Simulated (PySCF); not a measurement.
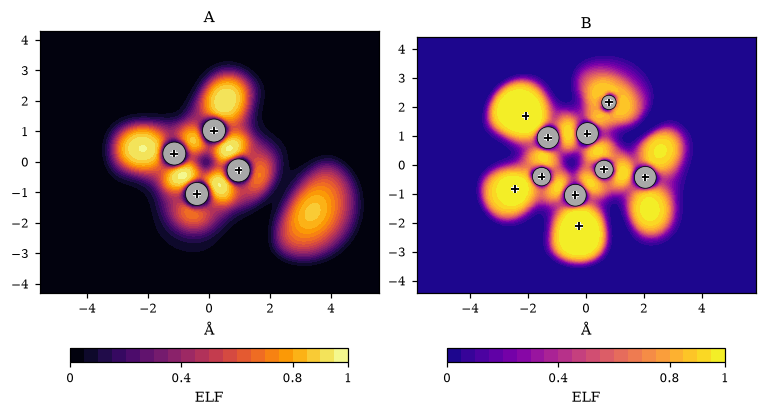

The electron localisation function of 2 systems, each on a plane through atoms (crosses mark nuclei in the plane; grey discs cover the cores).

Level of theory: PBE0/def2-SVPD, SCF density, gas phase in PySCF.

System 1: C$_{5}$H$_{7}$BCl$_{2}$, the plane of atoms C4, C5 and C6. Geometry: GFN2-xTB.

```xyz
15

Cl    2.2740   -1.9878    0.0970
B     2.1260   -0.3108   -0.2464
Cl    3.5638    0.6062   -0.4751
C     0.7035    0.3762   -0.3041
C     0.0122    0.4832    1.0992
C    -1.1290   -0.3838    0.5963
C    -1.7520    0.2569   -0.6031
C    -0.4729   -0.5037   -0.7535
H     0.7331    1.3363   -0.8263
H     0.5873    0.0161    1.8953
H    -0.2599    1.4941    1.3991
H    -1.6298   -1.1313    1.1875
H    -2.6403   -0.2156   -0.9945
H    -1.7489    1.3331   -0.6965
H    -0.3717   -1.3613   -1.3967
```

System 2: C$_{5}$H$_{8}$FN$_{2}$ (charge +1), the plane of atoms N5, C4 and H14. Geometry: GFN2-xTB.

```csv
atom,x (Å),y (Å),z (Å)
C,-2.1036,-0.3222,0.5258
C,-1.2314,-0.2047,-0.7192
N,0.1536,0.0438,-0.3567
C,0.7407,1.2247,-0.1787
N,2.0009,1.0339,0.1998
C,2.2534,-0.3034,0.2781
C,1.0844,-0.9165,-0.0696
F,0.7816,-2.1826,-0.1618
H,-1.7809,-1.1508,1.1507
H,-3.1287,-0.5085,0.2211
H,-2.0813,0.5939,1.1102
H,-1.5693,0.6189,-1.3496
H,-1.2681,-1.1348,-1.2905
H,0.2654,2.1760,-0.3270
H,2.6765,1.7623,0.3970
H,3.1993,-0.7211,0.5592
```

Q: Which map belongs to which system?

A: Panel A is system 1, C$_{5}$H$_{7}$BCl$_{2}$: the plane holds C. C–C (1.52 Å): the ELF peaks at about 0.95 between the atoms; a covalent bond. Panel B is system 2, C$_{5}$H$_{8}$FN$_{2}$: the plane holds C, N, F and H. C–F (1.31 Å): the ELF peaks at about 0.85 between the atoms (a shared but strongly polarised pair).

Of two timed runs behind this (TDDFT PBE0/def2-SVPD; inputs of 15 to 16 atoms), the shorter took 1.8 min of wall time and the longer 2 min, on one thread of Intel Xeon at 2.5 GHz (where recorded). Some hosts were shared with other jobs, which can slow a run.
